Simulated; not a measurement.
# Ta2N3: a trial structure relaxed, part 2 of 3

Aim: relax Ta2N3 from this start, Mg3P2 type (Pn-3m, No. 224), and see where it ends.

DFT PBE, scalar-relativistic, plane waves, PAW.

**3. Rough relaxation on the coarse mesh**

Input file input.yaml:

```yaml
crystal:
  lattice:
    - [4.7506194453, 0.0, 0.0]
    - [0.0, 4.7506194453, 0.0]
    - [0.0, 0.0, 4.7506194453]
  atoms:
    - { symbol: Ta, position: [0.25, 0.25, 0.25] }
    - { symbol: Ta, position: [0.25, 0.75, 0.75] }
    - { symbol: Ta, position: [0.75, 0.75, 0.25] }
    - { symbol: Ta, position: [0.75, 0.25, 0.75] }
    - { symbol: "N", position: [0.0, 0.5, 0.5] }
    - { symbol: "N", position: [0.0, 0.5, 0.0] }
    - { symbol: "N", position: [0.5, 0.0, 0.5] }
    - { symbol: "N", position: [0.0, 0.0, 0.5] }
    - { symbol: "N", position: [0.5, 0.0, 0.0] }
    - { symbol: "N", position: [0.5, 0.5, 0.0] }
basis:
  ecutwfc: 420
kpoints:
  mp_grid: { grid: [4, 4, 4] }
hamiltonian:
  xc: pbe
scf:
  occupations: { method: gaussian, width: 0.1 }
  lower_state_search: "off"
output:
  forces: true
  stress: true
  eigenvalues: true
relax:
  adjacent_minimum: "off"
  f_tol: 0.04
  max_steps: 70
  cell: { stress_tol: 0.4 }
```

The run is started by

```sh
dft run input.yaml --threads 1 --pin off --max-ram 2560MiB --backend cpu --events-out ev --progress --plain --runs-dir out
```

Standard output:

```text
Warning: RAYON_NUM_THREADS=1 ignored (pool sized by the plan → 1); use --threads N
Engine: dft, aarch64-unknown-linux-gnu
Pseudopotentials: kind: paw
Pseudopotential: Ta, paw, valence charge 13, recommended cutoff 420 eV (normal), Ta.paw
Pseudopotential: N, paw, valence charge 5, recommended cutoff 420 eV (normal), N.paw
Functional definition: PBE
  parameter kappa = 0.804
  parameter beta = 0.06672455060314922
  exchange = pbe_x(kappa = kappa, mu = beta*pi^2/3)
  correlation = pbe_c(beta = beta)
Crystal: 10 atoms, lattice volume = 107.214 Å³
Basis set: ecut = 420 eV, 2103 PW (Γ), exchange–correlation on 64×64×64 points (8 copies of the dense FFT grid, shifted against one another)
Bands: 51, of which v1, the nominal top of the filled ones, is band 41 counted from 1 (40 counted from 0)
Symmetry: 48 space group operations
Space group: Pn-3m (ITA 224), of the structure as read, at distance tolerance 4.8e-5 Å
k-points: 10 of 64
Non-local potential: Ta, projectors of the file, l = 0: 3, l = 1: 2, l = 2: 2, l = 3: 1
Non-local potential: N, projectors of the file, l = 0: 2, l = 1: 2, l = 2: 1
PAW form: soft (Blöchl's): semilocal exchange-correlation on the pseudo side does not see the compensation charge
PAW one-centre angular grid: Ta, 590 points (default); XC on 64 Gauss nodes
PAW one-centre angular grid: N, 110 points (default); XC on 64 Gauss nodes
Initial density: superposition of atomic densities (neutral atoms: chi_scale 0, normalization atom), corrected by the library's trained network
Initial wavefunctions: pseudopotential atomic-orbital guess
Functional: x = pbe(κ = 0.804, μ = 0.2195149727645171), c = pbe(β = 0.06672455060314922)
SCF iter   1: F=—  HF=-42035.928753 eV  |F-HF|=—  |Δ(HF+E_count)|=         —  Δρ=1.42e-2  dr2=2.75e-1  ethr=1.77e-3  ⟨swp⟩=6.2  Hψ=2002  notcnv=0
preconditioner: auto → Kerker (q_TF=auto, 2.609 Å⁻¹)  [metal: Δε(μ)=0.087 eV  Ē_g=9.003 eV  σ=0.100 eV  W_gap=0.46  n_scr=26 (ndim 8)  ℏωp=25.4 eV  f_vac=0.000  D(μ)=3.29/eV (n_scr^D=26)]
SCF iter   2: F=—  HF=-42035.887690 eV  |F-HF|=—  |Δ(HF+E_count)|=   4.11e-2  Δρ=6.92e-3  dr2=5.92e-2  ethr=3.35e-4  ⟨swp⟩=1.0  Hψ=590  notcnv=0
SCF iter   3: F=—  HF=-42035.876873 eV  |F-HF|=—  |Δ(HF+E_count)|=   1.08e-2  Δρ=1.70e-3  dr2=2.11e-3  ethr=7.22e-5  ⟨swp⟩=1.8  Hψ=573  notcnv=0
SCF iter   4: F=—  HF=-42035.876686 eV  |F-HF|=—  |Δ(HF+E_count)|=   1.88e-4  Δρ=3.54e-4  dr2=1.84e-4  ethr=2.57e-6  ⟨swp⟩=2.0  Hψ=709  notcnv=0
SCF iter   5: F=—  HF=-42035.876697 eV  |F-HF|=—  |Δ(HF+E_count)|=   1.14e-5  Δρ=1.39e-4  dr2=2.33e-5  ethr=2.24e-7  ⟨swp⟩=2.4  Hψ=839  notcnv=0
SCF iter   6: F=—  HF=-42035.876259 eV  |F-HF|=—  |Δ(HF+E_count)|=   4.38e-4  Δρ=3.39e-5  dr2=1.52e-6  ethr=2.84e-8  ⟨swp⟩=2.2  Hψ=657  notcnv=0
SCF iter   7: F=-42035.876259 eV  HF=-42035.876259 eV  |F-HF|=6.72e-9  |Δ(HF+E_count)|=   3.20e-7  Δρ=4.94e-6  dr2=3.73e-8  ethr=1.22e-10  ⟨swp⟩=8.4  Hψ=2257  notcnv=0
SCF 1 converged in 7 iterations: F = -42035.876259 eV  dr2 = 3.73e-8
relax step   1: F+E_penalty+E_count = -42035.87625922 eV  Δ(F+E_penalty+E_count) = +0.000e0 eV  max|allowed force component| = 3.759e-17 eV/Å  Δτ_max = 0.0000 Å  P = +35.314 GPa  Ω = 107.214 Å³  (7 SCF iters, dr2 threshold 1.00e-7 eV, accepted)
Crystal: 10 atoms, lattice volume = 120.245 Å³
Basis set: ecut = 420 eV, 2373 PW (Γ), exchange–correlation on 64×64×64 points (8 copies of the dense FFT grid, shifted against one another)
Initial density: handed on by an earlier stage of this run
Initial wavefunctions: those handed on with the density
iter 1 solved again at ethr=1.72e-3 eV; its pass at ethr=3.10e-3 eV (dr2=1.41e0 eV) is discarded
SCF iter   1: F=—  HF=-42037.294501 eV  |F-HF|=—  |Δ(HF+E_count)|=         —  Δρ=3.20e-2  dr2=1.41e0  ethr=1.72e-3  ⟨swp⟩=1.0  Hψ=2765  notcnv=0
preconditioner: auto → Resta (q_TF=auto, 2.560 Å⁻¹)  ε∞=9.8  [insulator: Δε(μ)=0.127 eV  Ē_g=8.057 eV  σ=0.100 eV  W_gap=0.55  n_scr=32 (ndim 8)  ℏωp=23.9 eV  f_vac=0.004  D(μ)=3.62/eV (n_scr^D=26)  ε∞_Penn≈9.8]
SCF iter   2: F=—  HF=-42037.048808 eV  |F-HF|=—  |Δ(HF+E_count)|=   2.46e-1  Δρ=1.14e-2  dr2=1.98e-1  ethr=1.72e-3  ⟨swp⟩=2.6  Hψ=771  notcnv=0
preconditioner: auto → Kerker (q_TF=auto, 2.560 Å⁻¹)  [metal: Δε(μ)=0.086 eV  Ē_g=8.160 eV  σ=0.100 eV  W_gap=0.45  n_scr=32 (ndim 8)  ℏωp=23.9 eV  f_vac=0.003  D(μ)=3.30/eV (n_scr^D=26)]
SCF iter   3: F=—  HF=-42037.013347 eV  |F-HF|=—  |Δ(HF+E_count)|=   3.55e-2  Δρ=2.69e-3  dr2=8.15e-3  ethr=2.41e-4  ⟨swp⟩=2.0  Hψ=671  notcnv=0
SCF iter   4: F=—  HF=-42037.014864 eV  |F-HF|=—  |Δ(HF+E_count)|=   1.52e-3  Δρ=1.30e-3  dr2=2.34e-3  ethr=9.94e-6  ⟨swp⟩=2.1  Hψ=736  notcnv=0
SCF iter   5: F=—  HF=-42037.014938 eV  |F-HF|=—  |Δ(HF+E_count)|=   7.43e-5  Δρ=3.35e-4  dr2=1.60e-4  ethr=2.86e-6  ⟨swp⟩=2.0  Hψ=735  notcnv=0
SCF iter   6: F=—  HF=-42037.013410 eV  |F-HF|=—  |Δ(HF+E_count)|=   1.53e-3  Δρ=6.03e-5  dr2=4.63e-6  ethr=1.96e-7  ⟨swp⟩=2.1  Hψ=713  notcnv=0
SCF iter   7: F=-42037.013415 eV  HF=-42037.013415 eV  |F-HF|=2.18e-7  |Δ(HF+E_count)|=   4.67e-6  Δρ=1.77e-5  dr2=4.37e-7  ethr=1.22e-9  ⟨swp⟩=8.0  Hψ=2168  notcnv=0
SCF 2 converged in 7 iterations: F = -42037.013415 eV  dr2 = 4.37e-7
relax step   2: F+E_penalty+E_count = -42037.01341493 eV  Δ(F+E_penalty+E_count) = -1.137e0 eV  max|allowed force component| = 5.447e-17 eV/Å  Δτ_max = 0.0000 Å  P = -2.844 GPa  Ω = 120.245 Å³  energy of the carried Pulay correction = -4.184e-2 eV  (7 SCF iters, dr2 threshold 1.00e-6 eV, accepted)
Crystal: 10 atoms, lattice volume = 119.166 Å³
Basis set: ecut = 420 eV, 2325 PW (Γ), exchange–correlation on 64×64×64 points (8 copies of the dense FFT grid, shifted against one another)
iter 1 solved again at ethr=1.26e-5 eV; its pass at ethr=3.10e-3 eV (dr2=1.03e-2 eV) is discarded
SCF iter   1: F=—  HF=-42037.030898 eV  |F-HF|=—  |Δ(HF+E_count)|=         —  Δρ=2.61e-3  dr2=9.74e-3  ethr=1.26e-5  ⟨swp⟩=2.3  Hψ=2308  notcnv=0
preconditioner: auto → Resta (q_TF=auto, 2.564 Å⁻¹)  ε∞=9.4  [insulator: Δε(μ)=0.223 eV  Ē_g=8.281 eV  σ=0.100 eV  W_gap=0.51  n_scr=32 (ndim 8)  ℏωp=24.1 eV  f_vac=0.000  D(μ)=4.44/eV (n_scr^D=32)  ε∞_Penn≈9.4]
SCF iter   2: F=—  HF=-42037.029514 eV  |F-HF|=—  |Δ(HF+E_count)|=   1.38e-3  Δρ=8.85e-4  dr2=1.16e-3  ethr=1.19e-5  ⟨swp⟩=1.2  Hψ=514  notcnv=0
preconditioner: auto → Kerker (q_TF=auto, 2.564 Å⁻¹)  [metal: Δε(μ)=0.024 eV  Ē_g=8.263 eV  σ=0.100 eV  W_gap=0.13  n_scr=32 (ndim 8)  ℏωp=24.1 eV  f_vac=0.000  D(μ)=4.36/eV (n_scr^D=32)]
SCF iter   3: F=—  HF=-42037.029255 eV  |F-HF|=—  |Δ(HF+E_count)|=   2.60e-4  Δρ=2.88e-4  dr2=1.17e-4  ethr=1.42e-6  ⟨swp⟩=1.3  Hψ=515  notcnv=0
SCF iter   4: F=—  HF=-42037.027733 eV  |F-HF|=—  |Δ(HF+E_count)|=   1.52e-3  Δρ=1.35e-4  dr2=2.69e-5  ethr=1.43e-7  ⟨swp⟩=2.0  Hψ=756  notcnv=0
SCF iter   5: F=—  HF=-42037.027731 eV  |F-HF|=—  |Δ(HF+E_count)|=   2.02e-6  Δρ=4.66e-5  dr2=3.34e-6  ethr=3.29e-8  ⟨swp⟩=1.3  Hψ=515  notcnv=0
SCF iter   6: F=-42037.027731 eV  HF=-42037.027731 eV  |F-HF|=7.45e-8  |Δ(HF+E_count)|=   6.63e-8  Δρ=8.41e-6  dr2=1.07e-7  ethr=1.22e-9  ⟨swp⟩=5.0  Hψ=1759  notcnv=0
SCF 3 converged in 6 iterations: F = -42037.027731 eV  dr2 = 1.07e-7
relax step   3: F+E_penalty+E_count = -42037.02773101 eV  Δ(F+E_penalty+E_count) = -1.432e-2 eV  max|allowed force component| = 6.135e-17 eV/Å  Δτ_max = 0.0000 Å  P = -0.414 GPa  Ω = 119.166 Å³  energy of the carried Pulay correction = -3.856e-2 eV  (6 SCF iters, dr2 threshold 1.00e-6 eV, accepted)
[... 11 lines left out ...]
relax step   4: F+E_penalty+E_count = -42037.02851931 eV  Δ(F+E_penalty+E_count) = -7.883e-4 eV  max|allowed force component| = 4.823e-17 eV/Å  Δτ_max = 0.0000 Å  P = +0.006 GPa  Ω = 118.984 Å³  energy of the carried Pulay correction = -3.800e-2 eV  (6 SCF iters, dr2 threshold 4.28e-7 eV, accepted)
[... 13 lines left out ...]
relax step   5: F+E_penalty+E_count = -42037.09416557 eV  Δ(F+E_penalty+E_count) = -6.565e-2 eV  max|allowed force component| = 4.857e-17 eV/Å  Δτ_max = 0.0000 Å  P = +0.781 GPa  Ω = 118.984 Å³  stress off target by 7.81e-1 GPa  SCF on the basis re-selected at this cell (its energy is not comparable with the rows above)  (6 SCF iters)
[... 12 lines left out ...]
relax step   6: F+E_penalty+E_count = -42037.09393778 eV  Δ(F+E_penalty+E_count) = +2.278e-4 eV  max|allowed force component| = 4.996e-17 eV/Å  Δτ_max = 0.0000 Å  P = +0.023 GPa  Ω = 119.322 Å³  energy of the carried Pulay correction = -1.074e-3 eV  (6 SCF iters, dr2 threshold 1.00e-6 eV, accepted)
iter 1 solved again at ethr=1.57e-7 eV; its pass at ethr=3.10e-3 eV (dr2=1.28e-4 eV) is discarded
SCF iter   1: F=—  HF=-42037.094851 eV  |F-HF|=—  |Δ(HF+E_count)|=         —  Δρ=1.99e-5  dr2=1.02e-7  ethr=1.57e-7  ⟨swp⟩=3.1  Hψ=3269  notcnv=0
preconditioner: auto → Kerker (q_TF=auto, 2.563 Å⁻¹)  [metal: Δε(μ)=0.032 eV  Ē_g=8.250 eV  σ=0.100 eV  W_gap=0.18  n_scr=32 (ndim 8)  ℏωp=24.0 eV  f_vac=0.000  D(μ)=4.31/eV (n_scr^D=32)]
SCF iter   2: F=—  HF=-42037.095084 eV  |F-HF|=—  |Δ(HF+E_count)|=   2.33e-4  Δρ=9.21e-6  dr2=1.38e-8  ethr=1.24e-10  ⟨swp⟩=2.9  Hψ=983  notcnv=0
iter 3 did not close the SCF: its close was put off for the readings that it lacked (scf_convergence_deferred on its scf_iter line)
SCF iter   3: F=-42037.095084 eV  HF=-42037.095084 eV  |F-HF|=1.82e-9  |Δ(HF+E_count)|=   3.90e-8  Δρ=1.91e-6  dr2=8.26e-10  ethr=1.68e-11  ⟨swp⟩=2.0  Hψ=756  notcnv=0
iter 4 did not close the SCF: its close was put off for the readings that it lacked (scf_convergence_deferred on its scf_iter line)
SCF iter   4: F=-42037.095084 eV  HF=-42037.095084 eV  |F-HF|=1.46e-11  |Δ(HF+E_count)|=   1.95e-9  Δρ=1.91e-7  dr2=5.04e-11  ethr=1.01e-12  ⟨swp⟩=2.0  Hψ=756  notcnv=0
iter 5 did not close the SCF: its close was put off for the readings that it lacked (scf_convergence_deferred on its scf_iter line)
SCF iter   5: F=-42037.095084 eV  HF=-42037.095084 eV  |F-HF|=2.91e-11  |Δ(HF+E_count)|=  7.28e-12  Δρ=8.12e-8  dr2=1.21e-11  ethr=1.00e-12  ⟨swp⟩=1.0  Hψ=510  notcnv=0
iter 6 did not close the SCF: its close was put off for the readings that it lacked (scf_convergence_deferred on its scf_iter line)
SCF iter   6: F=-42037.095084 eV  HF=-42037.095084 eV  |F-HF|=1.46e-11  |Δ(HF+E_count)|=  2.18e-11  Δρ=1.74e-8  dr2=2.36e-13  ethr=1.00e-12  ⟨swp⟩=1.0  Hψ=510  notcnv=0
SCF iter   7: F=-42037.095084 eV  HF=-42037.095084 eV  |F-HF|=1.46e-11  |Δ(HF+E_count)|=  1.46e-11  Δρ=2.84e-9  dr2=4.53e-15  ethr=1.00e-12  ⟨swp⟩=1.0  Hψ=1060  notcnv=0
SCF 7 converged in 7 iterations: F = -42037.095084 eV  dr2 = 4.53e-15
relax step   7: F+E_penalty+E_count = -42037.09508424 eV  Δ(F+E_penalty+E_count) = -1.146e-3 eV  max|allowed force component| = 7.341e-17 eV/Å  Δτ_max = 0.0000 Å  P = +0.029 GPa  Ω = 119.322 Å³  stress off target by 2.86e-2 GPa  SCF on the basis re-selected at this cell (its energy is not comparable with the rows above)  (7 SCF iters)
basis re-selected at this cell: Δ(F+E_penalty+E_count) = -1.146e-3 eV, ΔP = +0.006 GPa vs the last step (what re-selecting the basis moved, of the pressure what is left beyond the Pulay correction that the steps carried, after the strain that the cell walked since its last selection, with what the two solves' SCF thresholds leave and, on support functions, any second-order correction that the steps lacked; it is no measure of the basis error at this ecutwfc). This SCF's stress stands 2.86e-2 GPa from its target on what of the cell is left free (relax.cell.stress_tol is 4.00e-1 GPa) and its largest allowed force component is 7.34e-17 eV/Å (relax.f_tol is 4.00e-2 eV/Å): within both
SCF converged after 7 iterations
Free energy (F): -42037.095084 eV
Harris-Foulkes:  -42037.095084 eV  (|F-HF|=1.46e-11)
Internal energy: -42037.073550 eV  (E = F + TS)
E sigma→0 (E₀):  -42037.084317 eV
Entropy (-TS):   -0.021534 eV (-2.153 meV/atom)
Fermi energy:    15.334794 eV
--- Per-component energies (eV) ---
  E_band       = -489.986773
  E_kinetic    = 2240.431637
  E_local      = -3743.069535  (includes V_loc(G=0)·N_el)
  E_nonlocal   = 330.006365
  E_hartree    = 1259.175569
  E_xc         = -1232.398899
  E_vxc        = -1271.892493  (∫ρ·V_xc dr)
  E_paw        = -34347.780494  (= ΣΔE_a)
  E_vpaw       = -563.815233  (= ΣTr[D̂ρ^β])
  E_aug_tail   = 0.001349  (compensation charges beyond the density's cutoff)
  E_ewald      = -6543.439542
  E_smearing   = -0.021534  (= −TS)
  E_closure    = -0.000000  (closes the sum)
  Σ components = -42037.095084   (vs F -42037.095084, Δ=0.00e0)
--- Forces (eV/Å), atoms counted from 1 ---
  atom   1  Ta     0.00000000    -0.00000000    -0.00000000
  atom   2  Ta     0.00000000     0.00000000    -0.00000000
  atom   3  Ta    -0.00000000    -0.00000000    -0.00000000
  atom   4  Ta     0.00000000    -0.00000000     0.00000000
  atom   5  N     -0.00000000    -0.00000000    -0.00000000
  atom   6  N      0.00000000     0.00000000     0.00000000
  atom   7  N     -0.00000000    -0.00000000    -0.00000000
  atom   8  N     -0.00000000    -0.00000000    -0.00000000
  atom   9  N      0.00000000     0.00000000     0.00000000
  atom  10  N      0.00000000     0.00000000    -0.00000000
  max |Σ_I F_I| component: 6.94e-18 eV/Å
--- Stress (GPa, compression-positive) ---
        0.028636      -0.000000       0.000000
       -0.000000       0.028636       0.000000
        0.000000       0.000000       0.028636
  P = ⅓ Tr σ = 0.0286 GPa (0.286 kbar)
--- Band table (eV; the first three rows and the last of 10) ---
  k-point 0: bands = ["-53.9114", "-53.8954", "-53.8954", "-53.8954", "-20.5895", "-20.5895", "-20.5617", "-20.4108", "-20.4108", "-20.4108", "-20.3652", "-20.3652", "-20.3652", "-20.2675", "-20.2675", "-20.2675", "-1.8704", "0.6371", "0.6371", "1.0832", "1.0832", "2.7680", "7.0575", "7.0575", "7.0575", "9.1627", "9.1627", "9.1627", "10.7789", "10.7789", "10.7789", "11.3698", "12.4278", "12.4278", "12.4278", "12.8540", "12.8540", "12.8540", "15.5500", "15.5500", "15.5500", "15.7251", "15.7251", "15.7251", "15.9198", "15.9198", "17.0824", "17.4463", "17.4463", "17.4463", "18.1307"]
  k-point 1: bands = ["-53.9091", "-53.8977", "-53.8953", "-53.8953", "-20.5573", "-20.5499", "-20.5346", "-20.4337", "-20.4068", "-20.4068", "-20.3986", "-20.3558", "-20.3558", "-20.3166", "-20.2818", "-20.2818", "-1.5219", "0.5371", "0.7011", "0.8511", "1.0164", "2.2470", "7.4551", "7.4551", "8.0952", "9.3290", "9.3290", "9.5969", "9.9653", "9.9653", "10.9415", "11.0711", "11.5564", "11.5564", "12.5443", "12.6744", "13.6220", "13.6220", "13.6914", "15.3248", "15.4487", "15.4487", "16.1101", "16.2517", "16.3959", "16.3959", "16.7435", "17.1811", "17.5885", "17.5885", "18.1790"]
  k-point 2: bands = ["-53.9034", "-53.9034", "-53.8954", "-53.8954", "-20.4889", "-20.4889", "-20.4786", "-20.4786", "-20.4311", "-20.4311", "-20.4040", "-20.4040", "-20.3364", "-20.3364", "-20.3052", "-20.3052", "-0.5889", "-0.5889", "0.8573", "0.8573", "1.4415", "1.4415", "8.4950", "8.4950", "8.5705", "8.5705", "9.6665", "9.6665", "9.9183", "9.9183", "10.8593", "10.8593", "10.8826", "10.8826", "11.7975", "11.7975", "14.0508", "14.0508", "14.1201", "14.1201", "15.3571", "15.3571", "16.6093", "16.6093", "16.6342", "16.6342", "16.9173", "16.9173", "17.9134", "17.9134", "18.0931"]
  k-point 9: bands = ["-53.8996", "-53.8996", "-53.8996", "-53.8985", "-20.5895", "-20.5895", "-20.5895", "-20.5597", "-20.3597", "-20.3597", "-20.3597", "-20.2957", "-20.2957", "-20.2957", "-20.2948", "-20.2948", "-0.3693", "-0.3693", "-0.3693", "1.4325", "1.4325", "1.4325", "8.5839", "9.1653", "9.1653", "9.1653", "9.2065", "9.2065", "10.0714", "10.5187", "10.5187", "10.5187", "12.4507", "12.4507", "12.4507", "13.1193", "13.1193", "13.1193", "13.1405", "13.1405", "14.4766", "15.8121", "15.8121", "15.8121", "16.6403", "16.6403", "16.6403", "16.6862", "16.6862", "17.6632", "17.6632"]
--- Relaxed structure (5 steps of the walk, 5 accepted, 2 SCFs on fresh bases) ---
  F+E_penalty+E_count = -42037.09508424 eV   max|allowed force component| = 7.341e-17 eV/Å   (the final SCF, on the basis selected at the relaxed cell)
  cell:  # Å, volume = 119.3224 Å³
    - [4.923122187406798, 2.3472271197219434e-33, -1.3481509610710651e-33]
    - [2.604017778973575e-33, 4.923122187406798, -7.222237291452134e-35]
    - [-1.6691392851356043e-33, -5.617295671129437e-35, 4.923122187406798]
  atoms:
    - { symbol: Ta, position: [0.25, 0.25, 0.25] }
    - { symbol: Ta, position: [0.25, 0.7499999999999999, 0.7499999999999999] }
    - { symbol: Ta, position: [0.7499999999999999, 0.7499999999999999, 0.25] }
    - { symbol: Ta, position: [0.7499999999999999, 0.25, 0.7499999999999999] }
    - { symbol: N, position: [-4.8720782615078856e-34, 0.5, 0.5] }
    - { symbol: N, position: [-1.9075463977180041e-34, 0.5, 6.937352957107015e-34] }
    - { symbol: N, position: [0.5, 2.4663522080826664e-35, 0.5] }
    - { symbol: N, position: [-4.62714542945687e-34, 1.4206236227079635e-34, 0.5] }
    - { symbol: N, position: [0.5, -2.6418830054485406e-34, -5.683022363314722e-34] }
    - { symbol: N, position: [0.5, 0.5, 2.734907333742056e-35] }
```

It took 30 s on 1 thread of Arm Neoverse V2, shared host; peak memory 0.38 GiB.

The steps of the relaxation:

| step | energy from step 1 (eV/cell) | largest force component (eV/Å) | pressure (GPa) | volume (Å³) |
| --- | --- | --- | --- | --- |
| 1 | 0.0000 | 0.0000 | 35.31 | 107.21 |
| 2 | -1.1372 | 0.0000 | -2.84 | 120.25 |
| 3 | -1.1515 | 0.0000 | -0.41 | 119.17 |
| 4 | -1.1523 | 0.0000 | 0.01 | 118.98 |
| 5 | -1.2179 | 0.0000 | 0.78 | 118.98 |
| 6 | -1.2177 | 0.0000 | 0.02 | 119.32 |
| 7 | -1.2188 | 0.0000 | 0.03 | 119.32 |

Step 1 is the start. Steps 5, 7 each repeat the geometry before them on a plane-wave basis chosen anew, so the energy can jump there without any move.

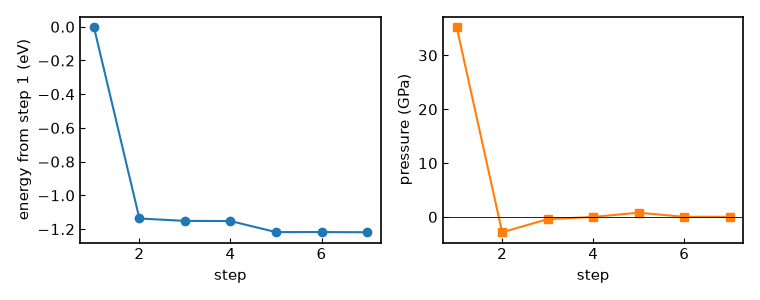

Energy and pressure along the relaxation.

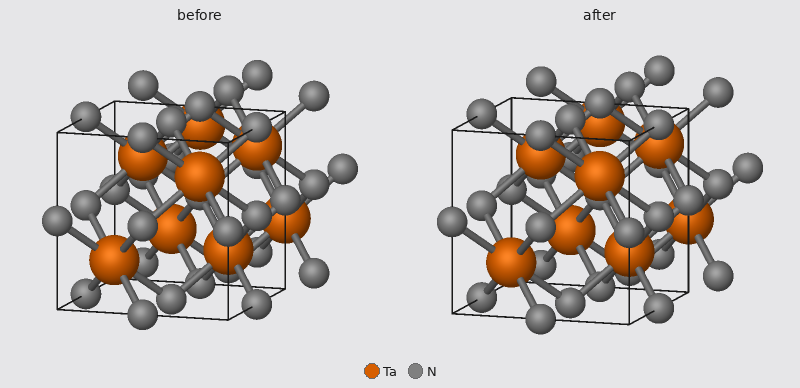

The structure before (left) and after (right) the relaxation, drawn at the same scale.

|  | before | after | change |
| --- | --- | --- | --- |
| a (Å) | 4.751 | 4.923 | +3.6 % |
| b (Å) | 4.751 | 4.923 | +3.6 % |
| c (Å) | 4.751 | 4.923 | +3.6 % |
| volume (Å³/atom) | 10.72 | 11.93 | +11.3 % |
| shortest distance (Å) | 2.057 | 2.132 | +3.6 % |
| space group (0.01 Å) | Pn-3m | Pn-3m | same |

The run keeps the 48 symmetry operations of the start, so it could not have lowered the symmetry.

(Part 2 of 3 ends here.)
